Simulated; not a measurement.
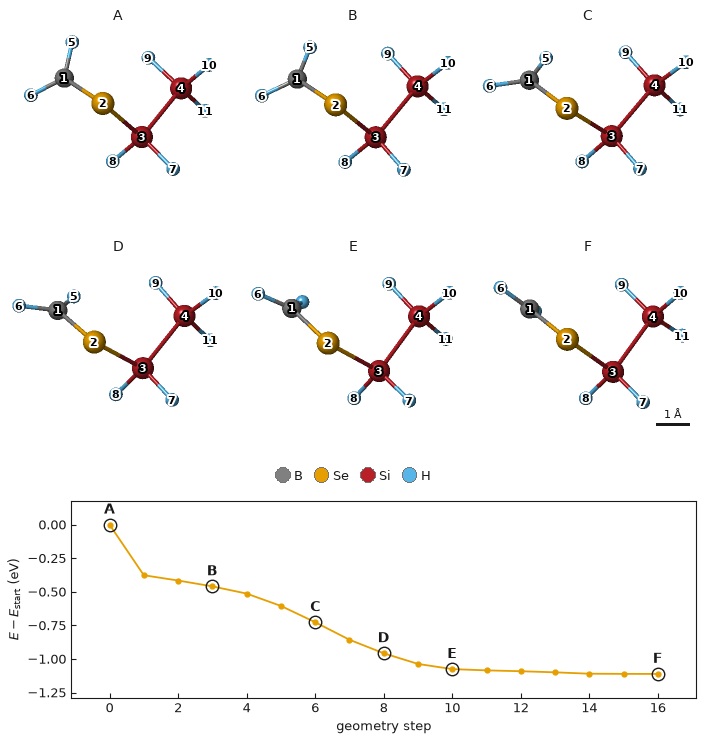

Frames of a relaxation of BSi₂H₇Se (coarse preliminary run), marked on the history of the run. Style: ball-and-stick. Shown at a tilt.

The start comes from a force field.

Theory: RKS PBE-D4/def2-SVP.

The input:
```yaml
crystal:
  periodic: [false, false, false]
  atoms:
    - {symbol: B, position_ang: [-0.643500, 1.982000, 0.828900]}
    - {symbol: Se, position_ang: [1.249900, 1.522100, 0.920600]}
    - {symbol: Si, position_ang: [0.701100, -0.686300, 0.708100]}
    - {symbol: Si, position_ang: [0.075600, -1.096600, -1.350300]}
    - {symbol: H, position_ang: [-1.191800, 2.218800, -0.251000]}
    - {symbol: H, position_ang: [-1.341600, 2.095500, 1.800700]}
    - {symbol: H, position_ang: [1.963700, -1.491200, 0.981900]}
    - {symbol: H, position_ang: [-0.268800, -1.027200, 1.690700]}
    - {symbol: H, position_ang: [-1.202900, -0.293900, -1.564400]}
    - {symbol: H, position_ang: [1.048200, -0.742800, -2.292200]}
    - {symbol: H, position_ang: [-0.324400, -2.537300, -1.452400]}
basis:
  gaussian: {orbitals: def2-SVP}
hamiltonian: {xc: pbe, dispersion: d4}
relax: {f_tol: 0.03, max_steps: 200}
```

Run as
```bash
dft run in.yaml --threads 4 --pin off --events-out ev --progress --plain --max-ram 10444MiB
```

Describe the path.

The atom that moves furthest after the best rigid fit is H6 (1.47 Å). By element the largest moves are H 1.47 Å, Se 0.25 Å, B 0.14 Å, Si 0.13 Å. Some distances before and after: Si3–Si4 2.190 → 2.350 Å, Si4–H10 1.399 → 1.505 Å, Si3–H8 1.422 → 1.504 Å, Se2–Si3 2.285 → 2.334 Å. Among the angles between lasting bonds that change: B1–Se2–Si3 89.4° → 97.5°, Se2–B1–H6 123.2° → 116.0°, H5–B1–H6 115.6° → 122.5°. Among other motions, groups turn about B1–Se2 by about 90°. Over 16 geometry steps the energy falls by 1.112 eV. Largest force component: 2.7 eV/Å at the start, 0.019 eV/Å at the end. Cost: 21 s on 4 threads of Arm Neoverse V2, on a shared host. From step 0 to 3: H atoms move most (0.22 Å), energy −0.460 eV. From step 3 to 6: H6 moves most (0.48 Å), energy −0.267 eV. From step 6 to 8: H6 moves most (0.39 Å), energy −0.231 eV. From step 8 to 10: H6 moves most (0.40 Å), energy −0.118 eV. From step 10 to 16: H5 moves most (0.31 Å), energy −0.036 eV.

```json
{"step": "0", "E − E(0), eV": "0.0000", "largest force component, eV/Å": "2.7101"}
{"step": "1", "E − E(0), eV": "-0.3767", "largest force component, eV/Å": "0.7423"}
{"step": "2", "E − E(0), eV": "-0.4161", "largest force component, eV/Å": "0.2600"}
{"step": "3", "E − E(0), eV": "-0.4595", "largest force component, eV/Å": "0.1777"}
{"step": "4", "E − E(0), eV": "-0.5135", "largest force component, eV/Å": "0.2376"}
{"step": "5", "E − E(0), eV": "-0.6052", "largest force component, eV/Å": "0.3061"}
{"step": "6", "E − E(0), eV": "-0.7265", "largest force component, eV/Å": "0.3983"}
{"step": "7", "E − E(0), eV": "-0.8569", "largest force component, eV/Å": "0.4250"}
{"step": "8", "E − E(0), eV": "-0.9578", "largest force component, eV/Å": "0.4007"}
{"step": "9", "E − E(0), eV": "-1.0371", "largest force component, eV/Å": "0.2643"}
{"step": "10", "E − E(0), eV": "-1.0756", "largest force component, eV/Å": "0.2526"}
{"step": "11", "E − E(0), eV": "-1.0850", "largest force component, eV/Å": "0.4207"}
{"step": "12", "E − E(0), eV": "-1.0914", "largest force component, eV/Å": "0.8351"}
{"step": "13", "E − E(0), eV": "-1.0996", "largest force component, eV/Å": "0.3095"}
{"step": "14", "E − E(0), eV": "-1.1099", "largest force component, eV/Å": "0.0468"}
{"step": "15", "E − E(0), eV": "-1.1111", "largest force component, eV/Å": "0.0177"}
{"step": "16", "E − E(0), eV": "-1.1116", "largest force component, eV/Å": "0.0191"}
```
